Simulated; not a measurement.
**Single-point calculation, with input and output: C**

System: C (Fm-3m, 1 atom in the cell).
Method: DFT, PBE, PAW with the program's default frozen-core files, scalar-relativistic, no spin polarisation.

It belongs to a series of runs on one base structure; here: volume scaled by 0.983, to set the pressure.

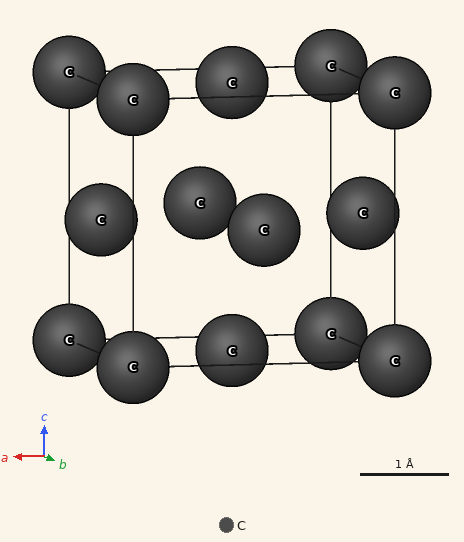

**Figure 1.** The structure (ball-and-stick view of the cell 4 times as large as that of the calculation, set on its symmetry axes, seen at an oblique angle).

**Input**
```yaml
crystal:
  lattice:
    - [0.0, 1.5335781556, 1.5335781556]
    - [1.5335781556, 0.0, 1.5335781556]
    - [1.5335781556, 1.5335781556, 0.0]
  atoms:
    - { symbol: C, position: [0.0, 0.0, 0.0] }
kpoints:
  mp_grid: { grid: [22, 22, 22] }
scf:
  occupations: { method: fermi_dirac, width: 0.08 }
hamiltonian:
  xc: pbe
  pseudopotentials: { kind: paw }
output:
  forces: true
  stress: true
  eigenvalues: true
```

Run on 1 thread of Arm Neoverse V2, 24 GiB of memory available, shared host.

Launched with:
```bash
dft run input.yaml --threads 1 --pin off --max-ram 3584MiB --backend cpu --events-out ev --progress --plain --runs-dir out
```

**Log**
```
Engine: dft, aarch64-unknown-linux-gnu
Pseudopotentials: kind: paw
Pseudopotential: C, paw, valence charge 4, recommended cutoff 420 eV (normal), C.paw
Functional definition: PBE
  parameter kappa = 0.804
  parameter beta = 0.06672455060314922
  exchange = pbe_x(kappa = kappa, mu = beta*pi^2/3)
  correlation = pbe_c(beta = beta)
Crystal: 1 atoms, lattice volume = 7.214 Å³
Basis set: ecut = 420 eV, 137 PW (Γ), exchange–correlation on 30×30×30 points (8 copies of the dense FFT grid, shifted against one another)
Bands: 6, of which v1, the nominal top of the filled ones, is band 2 counted from 1 (1 counted from 0)
Symmetry: 48 space group operations
Space group: Fm-3m (ITA 225), of the structure as read, at distance tolerance 1.9e-5 Å
k-points: 328 of 10648
Non-local potential: C, projectors of the file, l = 0: 2, l = 1: 2, l = 2: 1
PAW form: soft (Blöchl's): semilocal exchange-correlation on the pseudo side does not see the compensation charge
PAW one-centre angular grid: C, 110 points (default); XC on 64 Gauss nodes
Initial density: superposition of atomic densities (neutral atoms: chi_scale 0, normalization atom), corrected by the library's trained network
Initial wavefunctions: pseudopotential atomic-orbital guess
Functional: x = pbe(κ = 0.804, μ = 0.2195149727645171), c = pbe(β = 0.06672455060314922)
SCF iter   1: F=—  HF=-246.370488 eV  |F-HF|=—  |Δ(HF+E_count)|=         —  Δρ=2.38e-3  dr2=8.85e-5  ethr=1.77e-3  ⟨swp⟩=4.9  Hψ=15144  notcnv=0
preconditioner: auto → none  [metal: Δε(μ)=0.020 eV  Ē_g=20.565 eV  σ=0.080 eV  W_gap=0.06  n_scr=0 (ndim 8)  ℏωp=27.7 eV  f_vac=0.000  D(μ)=0.45/eV (n_scr^D=0)]
SCF iter   2: F=—  HF=-246.370456 eV  |F-HF|=—  |Δ(HF+E_count)|=   3.25e-5  Δρ=1.24e-3  dr2=2.51e-5  ethr=2.21e-6  ⟨swp⟩=1.8  Hψ=4931  notcnv=0
SCF iter   3: F=—  HF=-246.370511 eV  |F-HF|=—  |Δ(HF+E_count)|=   5.47e-5  Δρ=4.83e-4  dr2=3.06e-6  ethr=6.29e-7  ⟨swp⟩=2.0  Hψ=2549  notcnv=0
SCF iter   4: F=—  HF=-246.370523 eV  |F-HF|=—  |Δ(HF+E_count)|=   1.24e-5  Δρ=6.93e-5  dr2=2.15e-7  ethr=7.65e-8  ⟨swp⟩=2.0  Hψ=2552  notcnv=0
iter 5 did not close the SCF: its close was put off for the readings that it lacked (scf_convergence_deferred on its scf_iter line)
SCF iter   5: F=-246.370523 eV  HF=-246.370523 eV  |F-HF|=1.28e-8  |Δ(HF+E_count)|=   6.85e-8  Δρ=2.43e-5  dr2=2.70e-8  ethr=5.37e-9  ⟨swp⟩=1.0  Hψ=1910  notcnv=0
SCF iter   6: F=-246.370523 eV  HF=-246.370523 eV  |F-HF|=1.74e-9  |Δ(HF+E_count)|=   8.46e-9  Δρ=9.01e-6  dr2=3.76e-9  ethr=6.75e-10  ⟨swp⟩=2.4  Hψ=6092  notcnv=0
SCF 1 converged in 6 iterations: F = -246.370523 eV  dr2 = 3.76e-9
  greatest PAW one-centre occupation: 0.758 electrons in one spin orbital (limit 2), on the C atom at site 0 (counted from 0), in its partial waves of l = 0
SCF converged after 6 iterations
Free energy (F): -246.370523 eV
Harris-Foulkes:  -246.370523 eV  (|F-HF|=1.74e-9)
Internal energy: -246.361143 eV  (E = F + TS)
E sigma→0 (E₀):  -246.365833 eV
Entropy (-TS):   -0.009380 eV (-9.380 meV/atom)
Fermi energy:    10.592534 eV
--- Per-component energies (eV) ---
  E_band       = 13.586565
  E_kinetic    = 77.460934
  E_local      = -42.600663  (includes V_loc(G=0)·N_el)
  E_nonlocal   = 28.780583
  E_hartree    = 5.517855
  E_xc         = -46.189881
  E_vxc        = -57.095411  (∫ρ·V_xc dr)
  E_paw        = -97.130366  (= ΣΔE_a)
  E_vpaw       = -3.994344  (= ΣTr[D̂ρ^β])
  E_aug_tail   = 0.000001  (compensation charges beyond the density's cutoff)
  E_ewald      = -172.199606
  E_smearing   = -0.009380  (= −TS)
  E_closure    = 0.000000  (closes the sum)
  Σ components = -246.370523   (vs F -246.370523, Δ=0.00e0)
--- Forces (eV/Å), atoms counted from 1 ---
  atom   1  C      0.00000000     0.00000000     0.00000000
  max |Σ_I F_I| component: 1.34e-32 eV/Å
--- Stress (GPa, compression-positive) ---
        1.952059      -0.000000      -0.000000
        0.000000       1.952059       0.000000
        0.000000      -0.000000       1.952059
  P = ⅓ Tr σ = 1.9521 GPa (19.521 kbar)
--- Band table (eV; the first three rows and the last of 328) ---
  k-point 0: bands = ["-8.3198", "18.6629", "18.6629", "18.6629", "40.7484", "40.7484"]
  k-point 1: bands = ["-8.2368", "18.4086", "18.6189", "18.6189", "39.8400", "40.8750"]
  k-point 2: bands = ["-7.9877", "17.6600", "18.4904", "18.4904", "38.3746", "41.2089"]
  k-point 327: bands = ["6.2057", "6.4900", "7.6301", "10.1039", "30.2293", "36.8721"]
```

**Key numbers**

| quantity | value |
| --- | --- |
| outcome | converged |
| space group (tolerance 0.01 Å) | Fm-3m (225) |
| electrons treated | 4 |
| free energy | −246.3705 eV |
| Fermi energy | 10.593 eV |
| pressure | 1.95 GPa |
| largest force (length of the vector) | under 0.001 eV/Å |
| wall time | 0.98 s |
| peak memory | 0.26 GiB |
